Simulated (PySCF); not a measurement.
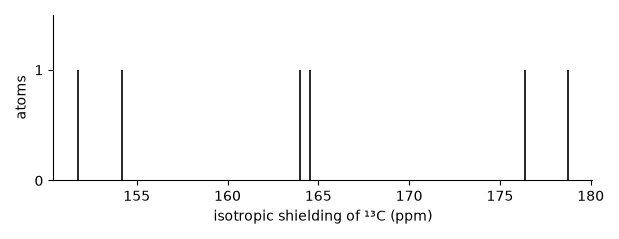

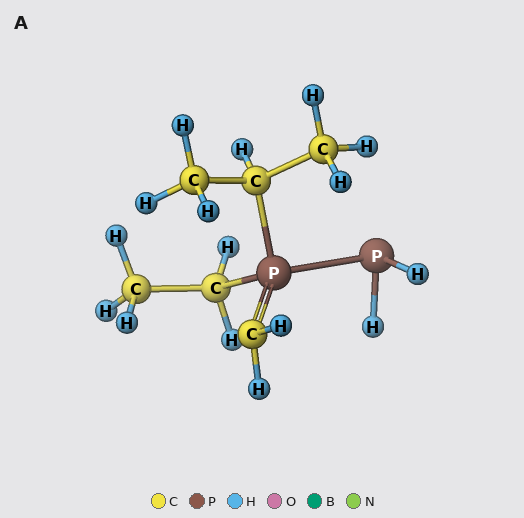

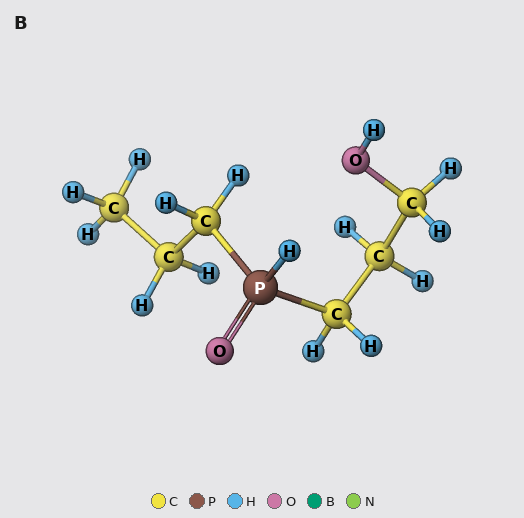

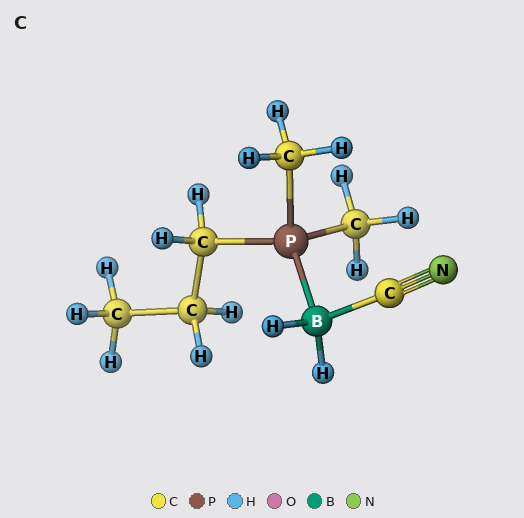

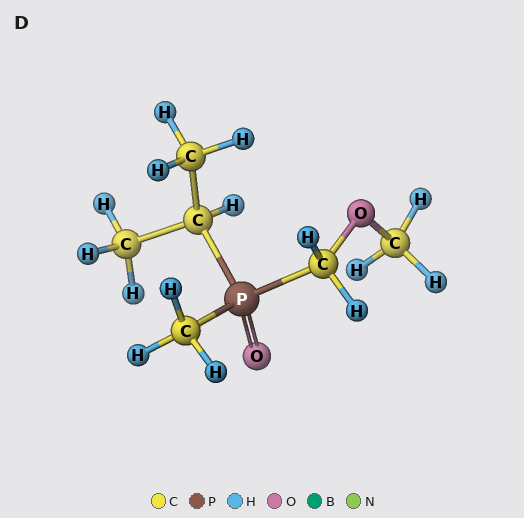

The sticks are computed shieldings of one of the molecules, for one fixed geometry (GFN2-xTB) with near-equal lines merged to their mean. Low shielding means a high chemical shift. Method: GIAO PBE0/pcSseg-1 NMR shielding, non-relativistic, gas phase (PySCF 2.14.0).

Match the spectrum to a structure.

Answer. A, `C=[P@@](P)(CC)C(C)C`. Its 6 C atoms give lines at 151.7, 154.2, 164.0, 164.5, 176.4, 178.7 ppm.

The geometry is semi-empirical. Around B, P such bond lengths and angles can be off by a tenth of an ångström or more and by several degrees, and values that hang on the shape move with them.

Run times: 4 timed runs behind this (PBE0/pcSseg-1 NMR shielding; inputs of 24 atoms) took 2.6 to 3.2 min of wall time each, on one thread (processor not recorded).
